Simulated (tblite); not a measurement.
**C3H5B (SMILES BC#CC): GFN2-xTB**

What is the electronic atomisation energy of C3H5B at GFN2-xTB? 

Program for the calculation: tblite 0.8.0.

16 further runs of the same task are left out: 16 set aside as unsound or not needed.

## (1) The structure to begin with

C3H5B: 9 atoms, total charge 0, spin state singlet. As SMILES, `BC#CC`. Geometry: relaxed at GFN2-xTB.

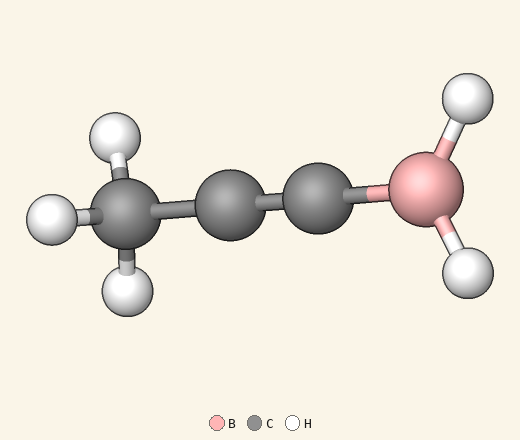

The structure, seen from a chosen angle (boron pink, carbon grey, hydrogen white).

## (2) Energy and gradient at GFN2-xTB

Input file calc.py:

```python
import json
import numpy as np
from tblite.interface import Calculator

symbols = ["B", "C", "C", "C", "H", "H", "H", "H", "H"]
numbers = np.array([5, 6, 6, 6, 1, 1, 1, 1, 1])
positions = np.array([  # bohr
    [-0.191316, 3.871142, -1.986953],
    [-0.079539, 1.361226, -0.706096],
    [0.014249, -0.668472, 0.344062],
    [0.144148, -3.093954, 1.588353],
    [0.318665, 4.029539, -4.134588],
    [-0.784728, 5.661865, -0.830535],
    [2.100223, -3.487754, 2.102717],
    [-0.516443, -4.581320, 0.325108],
    [-1.005240, -3.092291, 3.297893],
])

calculator = Calculator("GFN2-xTB", numbers, positions, charge=0, uhf=0)
calculator.set("accuracy", 0.1)
calculator.add("spin-polarization", 1.0)
result = calculator.singlepoint()

print(f"Total energy: {result.get('energy'):.8f} Eh")
eps = np.atleast_2d(result.get("orbital-energies")) * 27.211386
occ = np.atleast_2d(result.get("orbital-occupations"))
filled = occ.sum(axis=0) if eps.shape[0] == 1 else occ[0]
homo = np.nonzero(filled > 0.5)[0].max()
print("  MO   occupation   energy/eV")
for i in range(max(0, homo - 4), min(eps.shape[1], homo + 5)):
    print(f"{i + 1:4d} {filled[i]:10.4f} {eps[0, i]:12.4f}")
mu = result.get("dipole") * 2.541746
print(f"dipole: {np.linalg.norm(mu):.4f} D, components " + " ".join(f"{c:.4f}" for c in mu))
q = result.get("charges")
g = result.get("gradient")
print("atom     charge      dE/dx        dE/dy        dE/dz   (Eh/bohr)")
for i, s in enumerate(symbols):
    print(f"{s:<2}{i + 1:<3} {q[i]:9.4f} {g[i, 0]:12.7f} {g[i, 1]:12.7f} {g[i, 2]:12.7f}")
print(f"gradient norm {np.linalg.norm(g):.6f} Eh/bohr")
out = {k: np.asarray(result.get(k)).tolist() for k in ("energy", "gradient", "charges", "dipole", "orbital-energies", "orbital-occupations")}
out.update(symbols=symbols, positions=(positions * 0.529177210903).tolist())
json.dump(out, open("results.json", "w"))
```

The run is started by

```sh
$ python calc.py
```

Standard output:

```text
------------------------------------------------------------
  cycle        total energy    energy error   density error
------------------------------------------------------------
      1     -10.07766692869  -1.0301555E+01   2.4200790E-01
      2     -10.12139838195  -4.3731453E-02   1.5438762E-01
      3     -10.08106551007   4.0332872E-02   5.8195386E-02
      4     -10.11626986909  -3.5204359E-02   3.1511416E-02
      5     -10.13268348137  -1.6413612E-02   8.9937172E-03
      6     -10.13259949046   8.3990911E-05   3.8004788E-03
      7     -10.13286873853  -2.6924807E-04   1.3219660E-03
      8     -10.13288838922  -1.9650693E-05   3.4225585E-04
      9     -10.13288976995  -1.3807270E-06   1.1131106E-04
     10     -10.13288994112  -1.7117328E-07   2.1232013E-05
     11     -10.13288993762   3.4939394E-09   2.3682257E-05
     12     -10.13288994654  -8.9117052E-09   4.1764896E-06
     13     -10.13288994688  -3.4152059E-10   5.6970954E-07
------------------------------------------------------------

 total:                                   0.004 sec
Total energy: -10.13288995 Eh
  MO   occupation   energy/eV
   6     1.0000     -13.2051
   7     1.0000     -11.8428
   8     1.0000     -11.6812
   9     1.0000     -11.1111
  10     1.0000     -10.4962
  11     0.0000      -7.1529
  12     0.0000      -3.9911
  13     0.0000      -2.6182
  14     0.0000       2.8880
dipole: 1.7120 D, components 0.1233 -1.5214 0.7752
atom     charge      dE/dx        dE/dy        dE/dz   (Eh/bohr)
B 1      0.2333   -0.0000285    0.0002252   -0.0000552
C 2     -0.1223    0.0000307   -0.0003571    0.0000448
C 3     -0.0203   -0.0001273    0.0004543    0.0000112
C 4     -0.0889    0.0000273   -0.0004249    0.0001064
H 5     -0.0871    0.0000223    0.0000247    0.0000053
H 6     -0.0871    0.0000437   -0.0001062   -0.0000117
H 7      0.0613   -0.0000352    0.0001064   -0.0000422
H 8      0.0565    0.0000069    0.0000152    0.0000588
H 9      0.0545    0.0000601    0.0000624   -0.0001174
gradient norm 0.000809 Eh/bohr
```

It took 0.19 s on 1 thread of Intel Xeon at 2.70GHz, shared host.

## (3) The B atom: the energy at GFN2-xTB

Input file script.py:

```python
"""GFN2-xTB single point with ASE"""
import json
import numpy as np
from ase import Atoms
from ase.units import Bohr
from tblite.ase import TBLite
from ase.units import kJ, mol as mol_
from ase.units import Debye

atoms = Atoms(["B"], positions=Bohr * np.array([
    [0.000000, 0.000000, 0.000000],
]))
start = atoms.get_positions()

atoms.calc = TBLite(
    method="GFN2-xTB",
    multiplicity=2,
    accuracy=0.1,
    spin_polarization=1.0,
    verbosity=0,
)
print(f"Energy: {atoms.get_potential_energy() / (kJ / mol_):.6f} kJ/mol")
print(f"Dipole: {np.linalg.norm(atoms.get_dipole_moment()) / Debye:.4f} D")
print("Charges:", np.round(atoms.get_charges(), 4))
json.dump(dict(energy=atoms.get_potential_energy(), forces=atoms.get_forces().tolist(), dipole=atoms.get_dipole_moment().tolist(), charges=atoms.get_charges().tolist(),
               symbols=atoms.get_chemical_symbols(), start=start.tolist(), final=atoms.positions.tolist()), open("results.json", "w"))
```

Run the same way, it converges to -0.96222 Eh (log not shown).

## (4) The C atom: a single-point energy at GFN2-xTB

Input file xtb_job.py:

```python
import json
import numpy as np
from tblite.interface import Calculator

symbols = ["C"]
numbers = np.array([6])
positions = np.array([
    [0.000000, 0.000000, 0.000000],
]) / 0.5291772  # angstrom to bohr

calculator = Calculator("GFN2-xTB", numbers, positions, charge=0, uhf=2)
calculator.set("accuracy", 0.1)
calculator.add("spin-polarization", 1.0)
result = calculator.singlepoint()

print(f"Energy: {result.get('energy'):.8f} Eh")
eps = np.atleast_2d(result.get("orbital-energies")) * 27.211386
occ = np.atleast_2d(result.get("orbital-occupations"))
filled = occ.sum(axis=0) if eps.shape[0] == 1 else occ[0]
homo = np.nonzero(filled > 0.5)[0].max()
print("  MO   occupation   energy/eV")
for i in range(max(0, homo - 4), min(eps.shape[1], homo + 5)):
    print(f"{i + 1:4d} {filled[i]:10.4f} {eps[0, i]:12.4f}")
mu = result.get("dipole") * 2.541746
print(f"dipole: {np.linalg.norm(mu):.4f} D, components " + " ".join(f"{c:.4f}" for c in mu))
q = result.get("charges")
print("Charges:", " ".join(f"{s}{i + 1}={c:+.4f}" for i, (s, c) in enumerate(zip(symbols, q))))
out = {k: np.asarray(result.get(k)).tolist() for k in ("energy", "gradient", "charges", "dipole", "orbital-energies", "orbital-occupations")}
out.update(symbols=symbols, positions=(positions * 0.529177210903).tolist())
json.dump(out, open("results.json", "w"))
```

Run the same way, it converges to -1.83865 Eh (log not shown).

## (5) The H atom: the energy at GFN2-xTB

Input file xtb_job.py:

```python
import json
import numpy as np
from tblite.interface import Calculator

symbols = ["H"]
numbers = np.array([1])
positions = np.array([  # bohr
    [0.000000, 0.000000, 0.000000],
])

calc = Calculator("GFN2-xTB", numbers, positions, charge=0, uhf=1)
calc.set("verbosity", 0)
calc.set("accuracy", 0.1)
calc.add("spin-polarization", 1.0)
sp = calc.singlepoint()

print(f"total energy: {sp.get('energy') * 27.211386:.8f} eV")
eps = np.atleast_2d(sp.get("orbital-energies")) * 27.211386
occ = np.atleast_2d(sp.get("orbital-occupations"))
filled = occ.sum(axis=0) if eps.shape[0] == 1 else occ[0]
homo = np.nonzero(filled > 0.5)[0].max()
print(f"HOMO {eps[0, homo]:.4f} eV")
if homo + 1 < eps.shape[1]:
    print(f"LUMO {eps[0, homo + 1]:.4f} eV, gap {eps[0, homo + 1] - eps[0, homo]:.4f} eV")
mu = sp.get("dipole") * 2.541746
print(f"dipole: {np.linalg.norm(mu):.4f} D, components " + " ".join(f"{c:.4f}" for c in mu))
q = sp.get("charges")
print("Charges:", " ".join(f"{s}{i + 1}={c:+.4f}" for i, (s, c) in enumerate(zip(symbols, q))))
out = {k: np.asarray(sp.get(k)).tolist() for k in ("energy", "gradient", "charges", "dipole", "orbital-energies", "orbital-occupations")}
out.update(symbols=symbols, positions=(positions * 0.529177210903).tolist())
json.dump(out, open("results.json", "w"))
```

Run the same way, it converges to -0.42930 Eh (log not shown).

## (6) Summary of results

At GFN2-xTB:

| quantity | value |
| --- | --- |
| molecule: total energy | -10.13289 Eh |
| molecule: dipole moment | 1.71 D |
| molecule: HOMO energy | -10.50 eV |
| molecule: LUMO energy | -7.15 eV |
| molecule: HOMO–LUMO gap | 3.34 eV |
| molecule: largest force on an atom | 0.024 eV/Å |
| B atom: total energy | -0.96222 Eh |
| B atom: dipole moment | 0.00 D |
| B atom: largest force on an atom | 0.000 eV/Å |
| C atom: total energy | -1.83865 Eh |
| C atom: dipole moment | 0.00 D |
| C atom: HOMO energy (as the program lists it) | -14.11 eV |
| C atom: largest force on an atom | 0.000 eV/Å |
| H atom: total energy | -0.42930 Eh |
| H atom: dipole moment | 0.00 D |
| H atom: HOMO energy (as the program lists it) | -12.66 eV |
| H atom: largest force on an atom | 0.000 eV/Å |
| electronic atomisation energy | 41.042 eV |

What this shows: Taking the molecule apart into free atoms costs 41.04 eV (946 kcal/mol), before zero-point energy and without spin-orbit coupling. Tight-binding and semi-empirical models aren't fitted to free atoms, so this value can be far from the true one.
